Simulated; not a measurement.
# C3H2: what the fields show

Input

```
crystal:
  periodic: [false, false, false]
  atoms:
    - {symbol: C, position_ang: [0.347427, 0.517265, 0.222565]}
    - {symbol: C, position_ang: [-0.403903, -0.487659, -0.191971]}
    - {symbol: C, position_ang: [0.971835, -0.509432, -0.526434]}
    - {symbol: H, position_ang: [-1.365989, -0.974965, -0.253219]}
    - {symbol: H, position_ang: [0.450620, 1.454801, 0.749069]}
basis:
  gaussian: {orbitals: def2-TZVP, initial_orbitals: start.molden}
hamiltonian: {xc: pbe0, dispersion: d4}
output: {orbitals: {seedname: orbitals}}
```

Run with:

```sh
dft run in.yaml --threads 4 --pin off --events-out ev --progress --plain --max-ram 3916MiB
```

Geometry: r2SCAN-D4/def2-TZVP.

Method: RKS PBE0-D4/def2-TZVP.

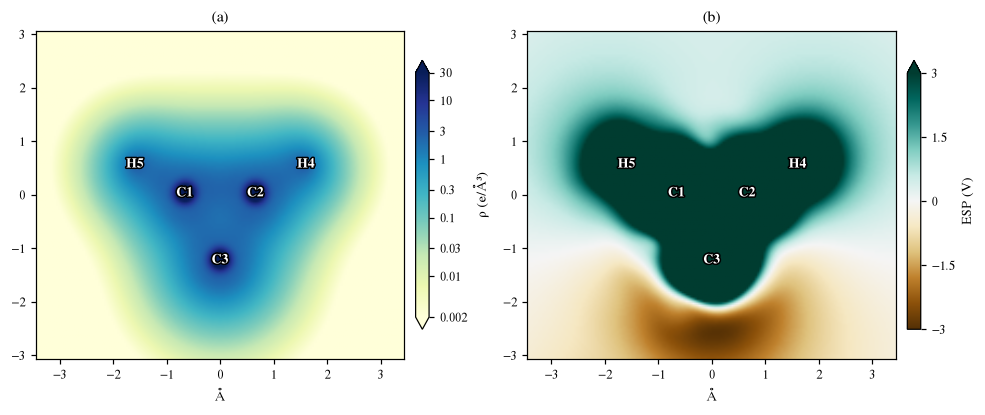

Figure 1. (a) total electron density; (b) electrostatic potential on the molecular plane.

**What do the fields say about this system?**

- The plane passes through C and H nuclei.
- C–C (1.32 Å): the density is about 2.3 e/Å³ at the midpoint.
- C–H (1.08 Å): ρ is about 2.1 e/Å³ halfway.
- C–C (1.42 Å): ρ at the midpoint is about 2 e/Å³.
- In this plane, outside the dense part of the molecule, the potential is most negative (−2.9 V) near C3.

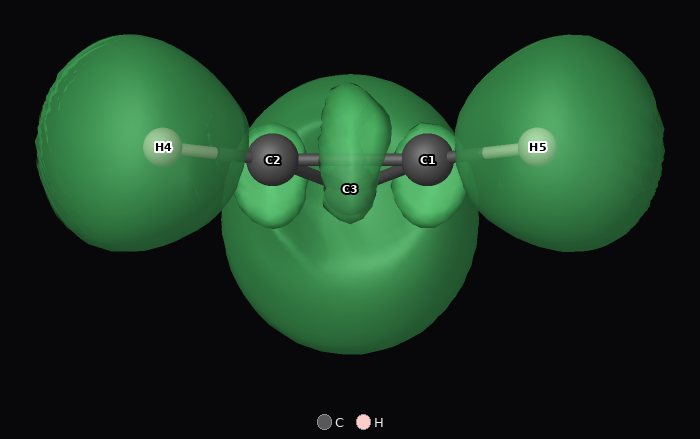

Figure 2. Isosurface of the electron localisation function at 0.85 (green), seen from one side. Core shells and regions of very low density are left out.

**Describe the localisation domains.**

At this value the surface marks out three regions between bonded C–C atoms (shared pairs), two regions around hydrogen nuclei and one lobe on C, pointing away from the bonds (lone pairs). Profiles from the grid: C–C (1.32 Å): the ELF peaks at about 0.85 between the atoms (a short, multiple covalent bond). C–H (1.08 Å): the ELF climbs to about 1 towards the hydrogen, as it does in any bond to H: an ordinary covalent bond to hydrogen.

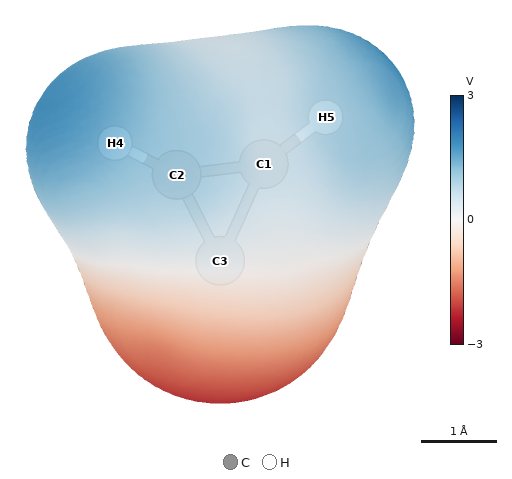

Figure 3. The electrostatic potential painted on the density surface at 0.002 e/bohr³, seen at a tilt; red is negative and blue positive.

**Where is the surface potential most negative and most positive?**

The most negative region (about −2.2 V, or −51 kcal/mol for a unit charge) lies over C3, the most positive (about +1.8 V, or +42 kcal/mol for a unit charge) over H4 and H5.

Cost: the PBE0-D4/def2-TZVP single point behind this (5 atoms in its input) took 0.3 s of wall time on 4 threads of AMD EPYC 9B45. The host was shared, and the program was a development build.
